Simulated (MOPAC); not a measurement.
Geometry relaxation of CH6BClOSi (charge +1) (part 1 of 2)

- system: CH6BClOSi, charge +1, multiplicity 2
- method: PM7, unrestricted, dispersion built in (MOPAC 23.2.5)

The starting geometry was optimised with PM7.

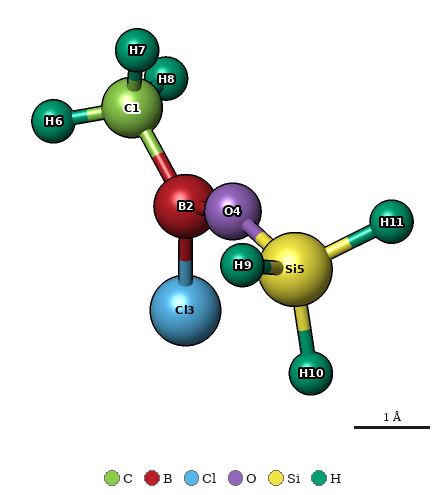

Figure 1. The structure as given in the input (ball-and-stick view, seen at a tilt; atoms are numbered from 1 in the order of the input). Bond lengths as drawn: B–C 1.58 Å, B–Cl 1.74 Å, B–O 1.36 Å, C–H 1.10 Å, H–Si 1.46 Å and O–Si 1.58 Å.

### Input file (job.mop)
```
PM7 CYCLES=300 DISP GNORM=0.05 UHF DOUBLET CHARGE=1 AUX(PRECISION=9) THREADS=1
CH6BClOSi charge 1

C     -0.853326 +1    -0.977049 +1     1.561367 +1
B      0.123004 +1    -0.652626 +1     0.358235 +1
Cl     1.449919 +1    -1.718988 +1    -0.012435 +1
O     -0.057342 +1     0.455269 +1    -0.402022 +1
Si     0.354836 +1     1.403989 +1    -1.595282 +1
H     -0.296482 +1    -1.061645 +1     2.501992 +1
H     -1.609362 +1    -0.193134 +1     1.677432 +1
H     -1.368921 +1    -1.929952 +1     1.391899 +1
H      0.536428 +1     2.753041 +1    -1.074222 +1
H      1.590075 +1     0.988426 +1    -2.249413 +1
H     -0.715093 +1     1.408240 +1    -2.585006 +1
```

Launch command:
```bash
mopac job.mop
```

### The program's output
```
MOPAC v23.2.5
PM7 CALCULATION RESULTS

 *  PM7        - The PM7 Hamiltonian to be used
 *  DOUBLET    - SPIN STATE DEFINED AS A DOUBLET
 *  UHF        - UNRESTRICTED HARTREE-FOCK CALCULATION
 *
 *
 *
 *                 CHARGE ON SYSTEM = +1
 *
 *
 *
 *  THREADS=1  - MULTI-THREADING NOT USED
 *  CYCLES=    - DO A MAXIMUM OF 300 STEPS
 *  GNORM      - EXIT WHEN GRADIENT NORM DROPS BELOW 0.050
 *  AUX        - OUTPUT AUXILIARY INFORMATION
 *  DISP       - PRINT DISPERSION AND HYDROGEN BOND ENERGIES
PM7 CYCLES=300 DISP GNORM=0.05 UHF DOUBLET CHARGE=1 AUX(PRECISION=9) THREADS=1
 CH6BClOSi charge 1

   ATOM   CHEMICAL          X               Y               Z
  NUMBER   SYMBOL      (ANGSTROMS)     (ANGSTROMS)     (ANGSTROMS)

     1       C         -0.85332600  *  -0.97704900  *   1.56136700  *
     2       B          0.12300400  *  -0.65262600  *   0.35823500  *
     3      Cl          1.44991900  *  -1.71898800  *  -0.01243500  *
     4       O         -0.05734200  *   0.45526900  *  -0.40202200  *
     5      Si          0.35483600  *   1.40398900  *  -1.59528200  *
     6       H         -0.29648200  *  -1.06164500  *   2.50199200  *
     7       H         -1.60936200  *  -0.19313400  *   1.67743200  *
     8       H         -1.36892100  *  -1.92995200  *   1.39189900  *
     9       H          0.53642800  *   2.75304100  *  -1.07422200  *
    10       H          1.59007500  *   0.98842600  *  -2.24941300  *
    11       H         -0.71509300  *   1.40824000  *  -2.58500600  *

          CARTESIAN COORDINATES

    NO.       ATOM           X           Y           Z

     1         C         -0.8533     -0.9770      1.5614
     2         B          0.1230     -0.6526      0.3582
     3        Cl          1.4499     -1.7190     -0.0124
     4         O         -0.0573      0.4553     -0.4020
     5        Si          0.3548      1.4040     -1.5953
     6         H         -0.2965     -1.0616      2.5020
     7         H         -1.6094     -0.1931      1.6774
     8         H         -1.3689     -1.9300      1.3919
     9         H          0.5364      2.7530     -1.0742
    10         H          1.5901      0.9884     -2.2494
    11         H         -0.7151      1.4082     -2.5850

           Empirical Formula: C H6 O B Cl Si  =    11 atoms

      MOLECULAR POINT GROUP   :   C1

 DOUBLET STATE CALCULATION

          UHF CALCULATION, NO. OF ALPHA ELECTRONS =   15
                           NO. OF BETA  ELECTRONS =   14

          Geometry optimization using EF

          DIAGONAL MATRIX USED AS START HESSIAN
```

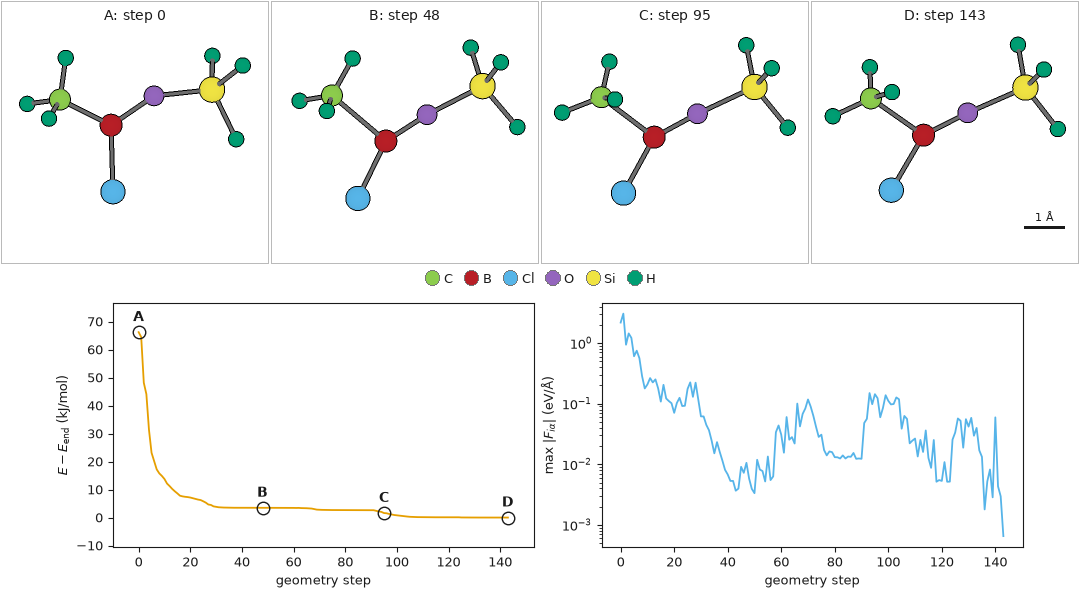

Figure 2. Frames of the relaxation (ball-and-stick view, seen at a tilt) above the curves, on which the letters mark them (steps are counted from 0).

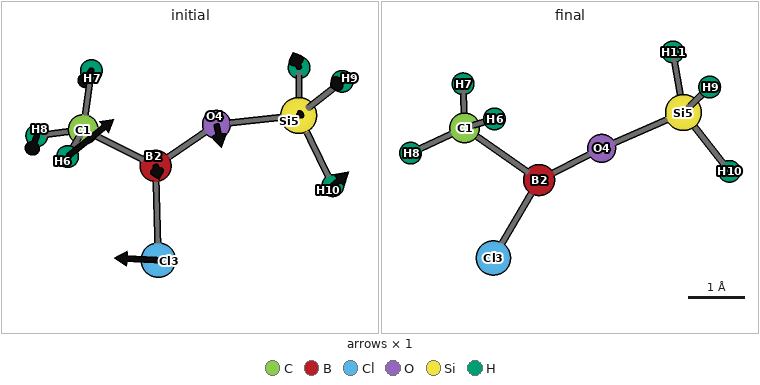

Figure 3. Before (left) and after (right) the relaxation, at one scale (ball-and-stick view, seen at a tilt). The black arrows give the displacements, at true length. After 143 geometry steps the energy has fallen by 66.2 kJ/mol. Largest force component: 2.2 eV/Å at the start, 0.00065 eV/Å at the end. The largest move after the best rigid fit is that of H6, 1.09 Å. Largest moves by element: H 1.09 Å, Cl 0.82 Å, O 0.47 Å, B 0.35 Å, Si 0.14 Å, C 0.05 Å. Distances before and after: C1–B2 1.583 → 1.831 Å, B2–Cl3 1.742 → 1.653 Å, B2–O4 1.356 → 1.279 Å, O4–Si5 1.579 → 1.635 Å. Among the angles that change: B2–O4–Si5 151.6° → 176.5°, Cl3–B2–O4 118.8° → 143.6°, C1–B2–Cl3 120.4° → 97.9°. (Atoms are counted from 1 in the order of the input.)

```
 CYCLE:     1 TIME:   0.230 TIME LEFT:  2.00D  GRAD.:    91.481 HEAT:  91.83257
 CYCLE:     2 TIME:   0.020 TIME LEFT:  2.00D  GRAD.:   116.004 HEAT:  91.41071
 CYCLE:     3 TIME:   0.008 TIME LEFT:  2.00D  GRAD.:    48.087 HEAT:  87.51631
 CYCLE:     4 TIME:   0.012 TIME LEFT:  2.00D  GRAD.:    66.655 HEAT:  86.53926
 CYCLE:     5 TIME:   0.008 TIME LEFT:  2.00D  GRAD.:    56.738 HEAT:  83.51248
 CYCLE:     6 TIME:   0.008 TIME LEFT:  2.00D  GRAD.:    35.175 HEAT:  81.53938
 CYCLE:     7 TIME:   0.008 TIME LEFT:  2.00D  GRAD.:    33.173 HEAT:  80.83803
 CYCLE:     8 TIME:   0.008 TIME LEFT:  2.00D  GRAD.:    24.757 HEAT:  80.12024
 CYCLE:     9 TIME:   0.008 TIME LEFT:  2.00D  GRAD.:    15.328 HEAT:  79.77889
 CYCLE:    10 TIME:   0.004 TIME LEFT:  2.00D  GRAD.:    10.239 HEAT:  79.56218
[... 124 lines of further cycles ...]
 CYCLE:   135 TIME:   0.008 TIME LEFT:  2.00D  GRAD.:     0.709 HEAT:  76.00807
 CYCLE:   136 TIME:   0.008 TIME LEFT:  2.00D  GRAD.:     0.604 HEAT:  76.00776
 CYCLE:   137 TIME:   0.008 TIME LEFT:  2.00D  GRAD.:     0.116 HEAT:  76.00762
 CYCLE:   138 TIME:   0.012 TIME LEFT:  2.00D  GRAD.:     0.242 HEAT:  76.00764
 CYCLE:   139 TIME:   0.008 TIME LEFT:  2.00D  GRAD.:     0.351 HEAT:  76.00802
 CYCLE:   140 TIME:   0.012 TIME LEFT:  2.00D  GRAD.:     0.126 HEAT:  76.00776
 CYCLE:   141 TIME:   0.016 TIME LEFT:  2.00D  GRAD.:     2.531 HEAT:  76.01000
 CYCLE:   142 TIME:   0.012 TIME LEFT:  2.00D  GRAD.:     0.191 HEAT:  76.00794
 CYCLE:   143 TIME:   0.012 TIME LEFT:  2.00D  GRAD.:     0.142 HEAT:  76.00765
 CYCLE:   144 TIME:   0.008 TIME LEFT:  2.00D  GRAD.:     0.034 HEAT:  76.00762

     GRADIENT =  0.03416 IS LESS THAN CUTOFF =  0.05000

 -------------------------------------------------------------------------------
 PM7 CYCLES=300 DISP GNORM=0.05 UHF DOUBLET CHARGE=1 AUX(PRECISION=9) THREADS=1
 CH6BClOSi charge 1

     GEOMETRY OPTIMISED USING EIGENVECTOR FOLLOWING (EF).
     SCF FIELD WAS ACHIEVED

                              PM7 CALCULATION

          FINAL HEAT OF FORMATION =         76.00762 KCAL/MOL =     318.01590 KJ/MOL

          TOTAL ENERGY            =     -21173.81021 KCAL/MOL = ELECTRONIC ENERGY + CORE-CORE REPULSION
          ENERGY OF ATOMS         =      21250.32258 KCAL/MOL
                              SUM =         76.51237 KCAL/MOL
          DISPERSION ENERGY       =         -0.50475 KCAL/MOL
                              SUM =         76.00762 KCAL/MOL = FINAL HEAT OF FORMATION

          TOTAL ENERGY            =       -918.18331 EV
          ELECTRONIC ENERGY       =      -2854.35289 EV
          CORE-CORE REPULSION     =       1936.16958 EV
          COSMO AREA              =        149.48 SQUARE ANGSTROMS
          COSMO VOLUME            =        141.48 CUBIC ANGSTROMS

          GRADIENT NORM           =          0.03416          =       0.01030 PER ATOM
          IONIZATION POTENTIAL    =         15.551901 EV
          ALPHA SOMO LUMO (EV)    =        -15.552 -5.803
          BETA  SOMO LUMO (EV)    =        -16.165 -8.156
          NO. OF ALPHA ELECTRONS  =         15
          NO. OF BETA  ELECTRONS  =         14
          MOLECULAR WEIGHT        =        108.4063         POINT GROUP:  C1

          MOLECULAR DIMENSIONS (Angstroms)

            Atom       Atom       Distance
            H    10    H     8     6.09184
           Cl     3    H     9     4.00111
            H     6    H    11     2.39543

          SCF CALCULATIONS        =        162

          WALL-CLOCK TIME         =      1.531 SECONDS
          COMPUTATION TIME        =      1.379 SECONDS

   ATOM   CHEMICAL          X               Y               Z
  NUMBER   SYMBOL      (ANGSTROMS)     (ANGSTROMS)     (ANGSTROMS)

     1       C         -0.80333361  *  -0.93510765  *   1.48931355  *
     2       B          0.37661178  *  -0.70235483  *   0.10834316  *
     3      Cl          1.23806367  *  -2.09848148  *   0.30758131  *
     4       O          0.27872605  *   0.35335624  *  -0.60789461  *
     5      Si          0.23226612  *   1.67063569  *  -1.57579228  *
     6       H         -0.50938863  *  -0.02687825  *   2.02788245  *
     7       H         -1.69997453  *  -0.92277712  *   0.85913636  *
     8       H         -0.75089283  *  -1.82433422  *   2.11729081  *
     9       H          0.32175107  *   2.82798754  *  -0.69499146  *
    10       H          1.37534027  *   1.56768435  *  -2.47442293  *
    11       H         -1.03878586  *   1.61056896  *  -2.28570877  *

                             CARTESIAN COORDINATES

   1    C       -0.803333614    -0.935107652     1.489313553
   2    B        0.376611783    -0.702354832     0.108343163
   3   Cl        1.238063671    -2.098481476     0.307581307
   4    O        0.278726050     0.353356238    -0.607894614
   5   Si        0.232266118     1.670635695    -1.575792276
   6    H       -0.509388634    -0.026878255     2.027882450
   7    H       -1.699974534    -0.922777117     0.859136362
   8    H       -0.750892826    -1.824334215     2.117290808
   9    H        0.321751070     2.827987540    -0.694991458
  10    H        1.375340273     1.567684350    -2.474422934
  11    H       -1.038785863     1.610568964    -2.285708770

           Empirical Formula: C H6 O B Cl Si  =    11 atoms

      MOLECULAR POINT GROUP   :   C1

          ALPHA EIGENVALUES
 -36.01145 -31.32597 -29.68986 -24.58365 -21.19029 -20.97499 -20.84986 -20.00295
 -19.67146 -19.32141 -17.41996 -16.97148 -16.40830 -16.35963 -15.55190  -5.80332
  -4.75422  -4.04424  -3.91181  -1.44457  -1.44075  -0.98519   0.24249   0.27276
   0.89353   3.36024  17.52203  17.52544  18.27058  18.27179  19.31316  62.01451
  62.16576  62.18310  62.66447  62.67291

           BETA EIGENVALUES
 -35.73941 -30.62164 -29.02614 -24.50743 -21.04648 -20.80937 -20.74349 -19.48305
 -19.47429 -18.92656 -16.94186 -16.92859 -16.32081 -16.16509  -8.15601  -5.80745
  -4.38821  -3.84686  -3.52390  -1.44181  -1.42325  -0.89116   0.35474   0.45252
   1.01120   3.36838  17.52414  17.52490  18.27282  18.28247  19.32152  62.17282
  62.26861  62.33812  62.73795  62.74529

              NET ATOMIC CHARGES AND DIPOLE CONTRIBUTIONS

  ATOM NO.   TYPE          CHARGE      No. of ELECS.   s-Pop       p-Pop       d-Pop
    1          C          -0.346534        4.3465     1.14445     3.20209
    2          B           0.673173        2.3268     0.68734     1.63949
    3         Cl           0.136629        6.8634     1.98695     4.87165     0.00477
    4          O          -0.568718        6.5687     1.61634     4.95238
    5         Si           0.278582        3.7214     0.94985     2.59088     0.18068
    6          H           0.196042        0.8040     0.80396
    7          H           0.196096        0.8039     0.80390
    8          H           0.194576        0.8054     0.80542
    9          H           0.078783        0.9212     0.92122
   10          H           0.082028        0.9180     0.91797
   11          H           0.079342        0.9207     0.92066
 DIPOLE           X         Y         Z       TOTAL
 POINT-CHG.    -1.680     0.537     1.298     2.190
 HYBRID        -0.281    -0.088     0.356     0.462
 SUM           -1.961     0.449     1.654     2.604

          ATOMIC ORBITAL ELECTRON POPULATIONS

     Atom    s        px        py        pz      x^2-y^2     xz        z^2       yz        xy
    1  C   1.14445   0.98200   1.17786   1.04222
    2  B   0.68734   0.51474   0.61713   0.50762
    3 Cl   1.98695   1.63056   1.41226   1.82883   0.00111   0.00085   0.00051   0.00082   0.00147
    4  O   1.61634   1.76227   1.54352   1.64659
    5 Si   0.94985   1.09744   0.64100   0.85244   0.04806   0.03936   0.01823   0.05814   0.01688
    6  H   0.80396
    7  H   0.80390
    8  H   0.80542
    9  H   0.92122
   10  H   0.91797
   11  H   0.92066

                    (SZ)    =    0.500000
                    (S**2)  =    0.757463

          ATOMIC ORBITAL SPIN POPULATIONS

    Atom   Total    s     px     py     pz   x^2-y^2  xz     z^2    yz     xy
         Atomic
    1  C  0.6733  0.026  0.368  0.052  0.228
    2  B  0.0482 -0.003  0.040 -0.010  0.021
    3 Cl  0.2269  0.001  0.140  0.016  0.070  0.000  0.000 -0.000 -0.000 -0.000
    4  O  0.0703  0.005  0.035  0.003  0.027
    5 Si -0.0030 -0.001 -0.001 -0.002  0.000  0.000  0.000  0.000 -0.000  0.000
    6  H -0.0008 -0.001
    7  H -0.0008 -0.001
    8  H -0.0195 -0.020
    9  H  0.0007  0.001
   10  H  0.0044  0.004
   11  H  0.0003  0.000

 *                    *
 * JOB ENDED NORMALLY *
 *                    *

 TOTAL JOB TIME:             1.54 SECONDS

 == MOPAC DONE ==
```

### Trajectory as extended XYZ (Å, eV, eV/Å), 20 of the 144 frames kept, from step=0 to step=143
```
11
Properties=species:S:1:pos:R:3:forces:R:3 step=0 energy=3.98224
C    -0.8533   -0.9770    1.5614    0.5492  -0.9076   0.2146
B     0.1230   -0.6526    0.3582   -0.5086   2.1788  -1.3278
Cl    1.4499   -1.7190   -0.0124    0.0212  -0.4680   0.3741
O    -0.0573    0.4553   -0.4020    0.2614  -1.8384   1.2972
Si    0.3548    1.4040   -1.5953    0.0271   1.0529  -0.9082
H    -0.2965   -1.0616    2.5020    0.0086   0.0319   0.2551
H    -1.6094   -0.1931    1.6774   -0.0890   0.3432  -0.1851
H    -1.3689   -1.9300    1.3919   -0.2078  -0.1488   0.0204
H     0.5364    2.7530   -1.0742   -0.0060   0.0152   0.0849
H     1.5901    0.9884   -2.2494    0.0173  -0.1982   0.1560
H    -0.7151    1.4082   -2.5850   -0.0734  -0.0608   0.0187
11
Properties=species:S:1:pos:R:3:forces:R:3 step=8 energy=3.45954
C    -0.8505   -1.0844    1.6466    0.2792   0.1579   0.0148
B     0.2586   -0.6036    0.1757   -0.1806   0.1709  -0.0216
Cl    1.3644   -1.8189    0.1537   -0.0049  -0.1847   0.1503
O    -0.0506    0.4826   -0.4564    0.1473  -0.2851   0.1476
Si    0.3230    1.5327   -1.6643   -0.0602  -0.0071  -0.1199
H    -0.1969   -1.0926    2.5240   -0.0937   0.0043  -0.1019
H    -1.4622   -0.1823    1.5135   -0.0152  -0.1058  -0.0254
H    -1.3022   -2.0459    1.4194   -0.0359   0.0497  -0.0616
H     0.5212    2.8315   -1.0347   -0.0690   0.0075  -0.0334
H     1.5568    1.0096   -2.2457   -0.0212   0.0976  -0.0413
H    -0.7859    1.4592   -2.6148    0.0541   0.0948   0.0924
11
Properties=species:S:1:pos:R:3:forces:R:3 step=15 energy=3.38542
C    -0.7439   -1.0864    1.5589   -0.0828  -0.0021   0.0381
B     0.2592   -0.6031    0.1734   -0.0830   0.0563  -0.0052
Cl    1.2977   -1.9026    0.3031    0.0302  -0.0260  -0.0140
O     0.0426    0.4425   -0.5420    0.1081  -0.0601   0.0328
Si    0.2810    1.5973   -1.6795    0.0175   0.0065  -0.0209
H    -0.1783   -1.0978    2.4949   -0.0437   0.0193  -0.0081
H    -1.4089   -0.2067    1.4459    0.0744   0.0231  -0.0184
H    -1.2653   -2.0302    1.3816    0.0130  -0.0284   0.0167
H     0.4488    2.8687   -0.9836   -0.0303  -0.0554   0.0109
H     1.4920    1.1833   -2.3752    0.0298   0.0674  -0.0632
H    -0.8816    1.5820   -2.5566   -0.0333  -0.0007   0.0312
```
